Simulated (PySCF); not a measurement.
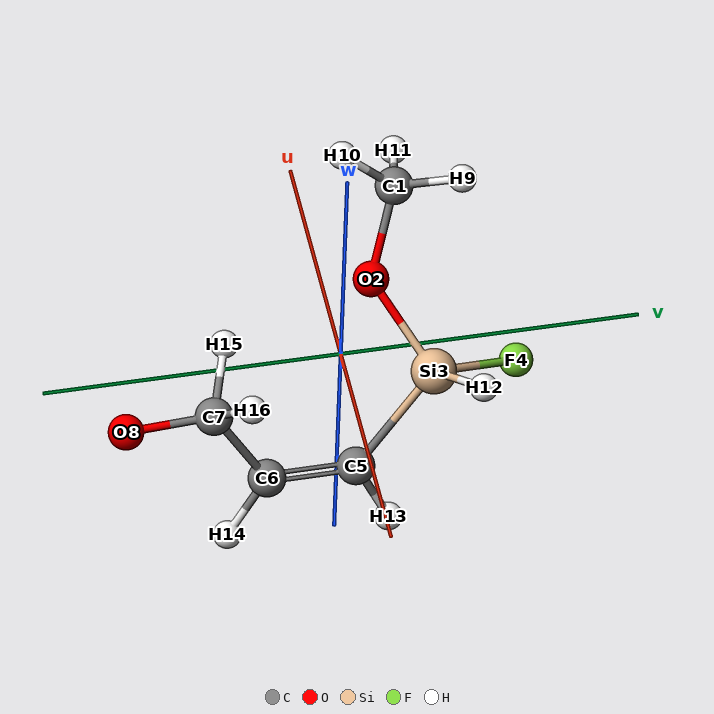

The lines u, v and w are the principal axes of the g tensor. The species is neutral and a spin doublet. Computed geometry: GFN2-xTB optimisation. No frequency run is at hand to confirm it as a minimum. Method: UKS B3LYP, pcH-1 on C F H O Si, non-relativistic, mean-field spin-orbit, GIAO (PySCF 2.14.0). The run warned: orbitally degenerate or nearly so: second-order g, spin-orbit hyperfine and D do not apply.

### Along which axis does g lie farthest from the free-electron value?

Along v (nearly parallel to the C7–O8 bond): the shift is 35079 ppm.

Give the principal values and shifts.

| axis | g | shift (ppm) |
| --- | --- | --- |
| u | 2.00211 | −213 |
| v | 2.03740 | 35079 |
| w | 2.00758 | 5258 |

The geometry is semi-empirical. Around Si such bond lengths and angles can be off by a tenth of an ångström or more and by several degrees, and values that hang on the shape move with them.

Run time: the PySCF run behind this (16 atoms in its input) took 88 s (wall time) on one thread of Arm Neoverse V2, with a peak memory of 0.97 GiB. The host was shared, so the time is rough.
